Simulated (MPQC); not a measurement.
**One shape, several levels: SiPH4 (SMILES [SiH2]P)**

Aim: a comparison of 4 runs (UHF/STO-3G, UHF/def2-SVP, UPBE/3-21G, UPBE0/def2-SVP) of SiPH4. 

Program for the calculation: MPQC 2.3.1.

## 1. The system as given

The species is SiPH4 (6 atoms), meant as a doublet with charge 0. As SMILES, `[SiH2]P`. The coordinates come from a GFN2-xTB relaxation. This is one conformer, not always the lowest.

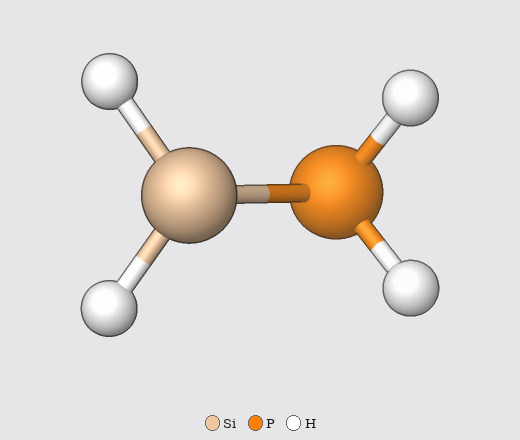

The structure, seen from a chosen angle (silicon light orange, phosphorus orange, hydrogen white).

## 2. Energy and gradient at UHF/STO-3G (run 1)

Input file run.in:

```
molecule<Molecule>: (
  symmetry = c1
  unit = bohr
  { atoms geometry } = {
    Si [ 0.24003301  -1.86349673  -0.19777874 ]
    P  [ -0.63999355   2.21097957   0.26875685 ]
    H  [ -0.56808947  -3.25921065   2.05587085 ]
    H  [ -1.09464275  -2.86163117  -2.41185745 ]
    H  [ 0.82142615   3.05597060  -1.72966632 ]
    H  [ 1.24126660   2.71738837   2.01469371 ]
  }
)
basis<GaussianBasisSet>: (
  name = "STO-3G"
  molecule = $:molecule
  basisdir = "."
  puream = yes
)
mpqc: (
  checkpoint = no
  savestate = no
  restart = no
  do_energy = yes
  do_gradient = yes
  optimize = no
  mole<UHF>: (
    molecule = $:molecule
    basis = $:basis
    total_charge = 0
    multiplicity = 2
    memory = 1000000000
    print_evals = yes
    print_npa = yes
    maxiter = 120
    value_accuracy = 1e-08
    guess_wavefunction<UHF>: (
      molecule = $:molecule
      total_charge = 0
      multiplicity = 2
      memory = 1000000000
      value_accuracy = 1e-3
      basis<GaussianBasisSet>: (
        name = "MINI (Huzinaga)"
        molecule = $:molecule
      )
    )
  )
)
```

The basis set STO-3G is read from a file made from the Basis Set Exchange's data (not shown).

Started as:

```sh
$ mpqc run.in > run.out
```

What it wrote:

```text
MPQC: Massively Parallel Quantum Chemistry
[...]
      USCF::init: total charge = 0
[...]
      iter     1 energy = -628.2838462497 delta = 4.69826e-01
[...]
  <S^2>      = 0.752357
  total scf energy = -624.7919687716
[...]
Value of the MolecularEnergy: -624.7919687716
  Gradient of the MolecularEnergy:
      1    0.0084106396
      2    0.0061709528
      3   -0.0004584312
      4   -0.0053560738
      5    0.0061339389
      6    0.0011106382
      7   -0.0021907832
      8   -0.0097528579
      9    0.0179109395
     10   -0.0064715852
     11   -0.0065212659
     12   -0.0183258623
[...]
      symmetry = c1
[...]
      nbasis = 22
[...]
    nalpha = 17
    nbeta = 16
[...]
```

It took 0.28 s on 1 thread of Arm Neoverse V2, shared host.

## 3. Energy and forces at UHF/def2-SVP (run 2)

Input file job.in:

```
% emacs should use -*- KeyVal -*- mode
molecule<Molecule>: (
    symmetry = c1
    unit = angstrom
    { atoms geometry } = {
        Si [ 0.127020    -0.986120    -0.104660 ]
        P  [ -0.338670     1.170000     0.142220 ]
        H  [ -0.300620    -1.724700     1.087920 ]
        H  [ -0.579260    -1.514310    -1.276300 ]
        H  [ 0.434680     1.617150    -0.915300 ]
        H  [ 0.656850     1.437980     1.066130 ]
    }
)
basis<GaussianBasisSet>: (
    name = "def2-SVP"
    molecule = $:molecule
    basisdir = "."
    puream = yes
)
mpqc: (
    checkpoint = no
    savestate = no
    restart = no
    do_energy = yes
    do_gradient = yes
    optimize = no
    mole<UHF>: (
        molecule = $:molecule
        basis = $:basis
        total_charge = 0
        multiplicity = 2
        memory = 1000000000
        print_evals = yes
        print_npa = yes
        maxiter = 120
        value_accuracy = 1e-08
        guess_wavefunction<UHF>: (
            molecule = $:molecule
            total_charge = 0
            multiplicity = 2
            memory = 1000000000
            value_accuracy = 1e-3
            basis<GaussianBasisSet>: (
                name = "3-21G"
                molecule = $:molecule
            )
        )
    )
)
```

The basis set def2-SVP is read from a file made from the Basis Set Exchange's data (not shown).

Started as:

```sh
$ mpqc job.in > job.out
```

What it wrote:

```text
MPQC: Massively Parallel Quantum Chemistry
[...]
      USCF::init: total charge = 0
[...]
      iter     1 energy = -627.7005855814 delta = 2.74932e-01
[...]
  <S^2>      = 0.756873
  total scf energy = -631.7564777990
[...]
Value of the MolecularEnergy: -631.7564777990
  Gradient of the MolecularEnergy:
      1   -0.0072109683
      2    0.0094748437
      3    0.0016802051
      4    0.0137410105
      5   -0.0090302349
      6   -0.0023759771
      7    0.0017072537
      8    0.0034796958
      9   -0.0058787130
     10    0.0030696045
     11    0.0024472309
     12    0.0058553752
[...]
      symmetry = c1
[...]
      nbasis = 56
[...]
    nalpha = 17
    nbeta = 16
[...]
```

Wall time 6.9 s (1 thread of Arm Neoverse V2, shared host); peak memory 0.33 GiB.

Run 3 isn't shown in full; the table further down has it.

## 4. Energy and forces at UPBE0/def2-SVP (run 4)

Input file mol.in:

```
% emacs should use -*- KeyVal -*- mode
molecule<Molecule>: (
   symmetry = c1
   unit = bohr
   { atoms geometry } = {
      Si [ 0.24003301    -1.86349673    -0.19777874 ]
      P  [ -0.63999355     2.21097957     0.26875685 ]
      H  [ -0.56808947    -3.25921065     2.05587085 ]
      H  [ -1.09464275    -2.86163117    -2.41185745 ]
      H  [ 0.82142615     3.05597060    -1.72966632 ]
      H  [ 1.24126660     2.71738837     2.01469371 ]
   }
)
basis<GaussianBasisSet>: (
   name = "def2-SVP"
   molecule = $:molecule
   basisdir = "."
   puream = yes
)
mpqc: (
   checkpoint = no
   savestate = no
   restart = no
   do_energy = yes
   do_gradient = yes
   optimize = no
   mole<UKS>: (
      molecule = $:molecule
      basis = $:basis
      total_charge = 0
      multiplicity = 2
      memory = 1000000000
      print_evals = yes
      print_npa = yes
      maxiter = 120
      value_accuracy = 1e-08
      functional<SumDenFunctional>: (
         a0 = 0.25
         coefs = [ 0.75 1 ]
         funcs: [ <PBEXFunctional>: () <PBECFunctional>: () ]
      )
      integrator<RadialAngularIntegrator>: ( grid = xfine )
      guess_wavefunction<ExtendedHuckelWfn>: (
         molecule = $:molecule
         total_charge = 0
         multiplicity = 2
         basis<GaussianBasisSet>: (
            name = "STO-3G"
            molecule = $:molecule
         )
      )
   )
)
```

The basis set def2-SVP is read from a file made from the Basis Set Exchange's data (not shown).

Started as:

```sh
$ mpqc mol.in > mol.out
```

What it wrote:

```text
MPQC: Massively Parallel Quantum Chemistry
[...]
  USCF::init: total charge = 0
[...]
  Integrated electron density error = -0.000189679770
  iter     1 energy = -614.5393412992 delta = 1.73150e-01
  Integrated electron density error = -0.000134630900
  iter     2 energy = -632.3000060360 delta = 7.08856e-02
[...]
  Integrated electron density error = -0.000000014860
  iter    25 energy = -632.7386931981 delta = 2.26614e-08
  Integrated electron density error = -0.000000014860
  iter    26 energy = -632.7386931982 delta = 3.97863e-08
  Integrated electron density error = -0.000000014860
  iter    27 energy = -632.7386931982 delta = 2.22040e-08
[...]
  <S^2>      = 0.753104
  total scf energy = -632.7386931982
[...]
  Integrated electron density error = -0.000000015217
  Total Gradient:
[...]
Value of the MolecularEnergy: -632.7386931982
  Gradient of the MolecularEnergy:
      1   -0.0121598398
      2   -0.0006846984
      3    0.0013492337
      4    0.0243336440
      5   -0.0000516898
      6   -0.0027554953
      7    0.0037514815
      8    0.0054427117
      9   -0.0096609004
     10    0.0059720412
     11    0.0037600355
     12    0.0093476145
[...]
        symmetry = c1
[...]
        nbasis = 56
[...]
      nalpha = 17
      nbeta = 16
[...]
```

Wall time 49 s (1 thread of Arm Neoverse V2, shared host); peak memory 0.31 GiB.

## 5. Overview of the runs

```csv
run,level,starting guess,integration grid,energy (Eh),⟨S²⟩,largest force (eV/Å),wall time
1,UHF/STO-3G,MINI (Huzinaga),–,-624.791969,0.752,1.055,0.28 s
2,UHF/def2-SVP,3-21G,–,-631.756478,0.757,0.854,6.9 s
3,UPBE/3-21G,STO-2G,xfine,-629.564527,0.751,1.913,25 s
4,UPBE0/def2-SVP,huckel STO-3G,xfine,-632.738693,0.753,1.259,49 s
```

## 6. Outcome

| quantity | value |
| --- | --- |
| run 4: total energy | -632.73869 Eh |
| run 4: ⟨S²⟩ | 0.753 |
| run 4: largest force on an atom | 1.259 eV/Å |

**Reading.** Totals of different functionals can't be ranked against each other. In run 1 the basis is minimal, so the values are rough. All runs together took 81 s, the longest 49 s.
